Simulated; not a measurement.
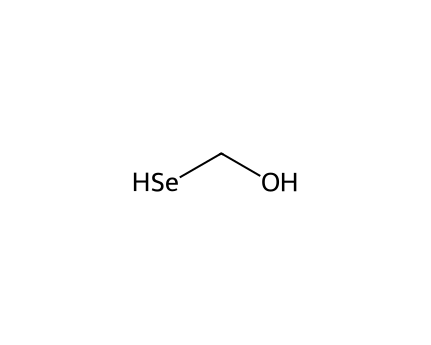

Structural formula above. Computed geometry: PBE0-D4/def2-TZVP optimisation. No frequency run is at hand to confirm it as a minimum.

Describe the 3D structure.

Formula CH₄OSe. Its SMILES string is `OC[SeH]`. It has no ring. Among its groups: alcohol. This geometry has C1 symmetry. Coordination: 1 O bent; 1 C tetrahedral; 1 Se bent.

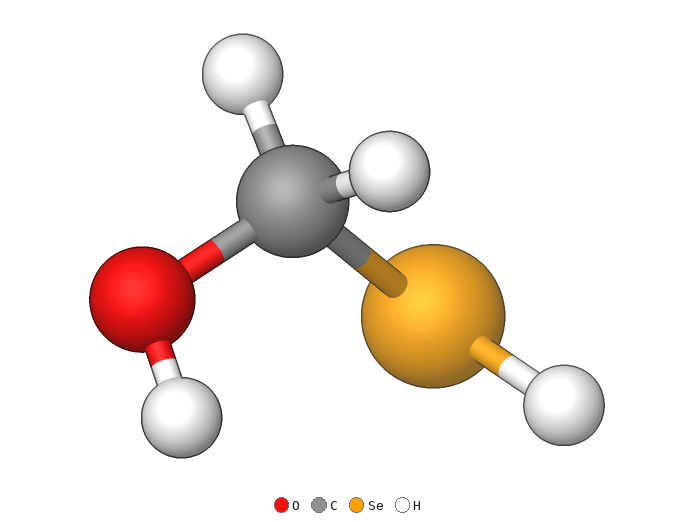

Run time: the PBE0-D4/def2-TZVP relaxation behind this (7 atoms in its input) took 24 s (wall time) on 2 threads of AMD EPYC 9R14. The host was shared, and the program was a development build.
